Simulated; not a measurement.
# MgO: band gap by functional

MgO, cubic, space group Fm3̄m (No. 225); a = 4.208 Å. Every run used the same cell, in the unnamed code. It was relaxed with r²SCAN.

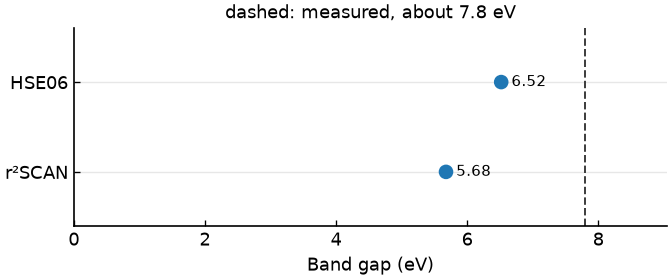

r²SCAN gives the smallest gap, 5.68 eV, and HSE06 the largest, 6.52 eV. Beside the measured gap of about 7.8 eV, r²SCAN lies 27 % too low and HSE06 16 % too low. Both place the band edges at Γ, so the gap is direct.

Unless a measurement is named, the values are calculated.

Measured cost of this study's runs, whether or not they are used above (unnamed code, r2SCAN, MgO, 2 atoms, k-mesh 8×8×8, cutoff 600 eV), all on 4 threads of AMD EPYC (Zen 3), shared host:

| run | dense mesh | runs | wall time |
| --- | --- | --- | --- |
| SCF | – | 1 | 2.8 s |
| cell relaxation | – | 2 | 7.9 to 12 s each |
| SCF, dense-mesh levels and bands, from a saved state | 18×18×18 | 1 | 6.4 s |
| SCF and states at listed k-points, from a saved state | – | 1 | 3.5 s |

Each time is that of one step. Some steps read the files of earlier runs, which need not all be listed here.
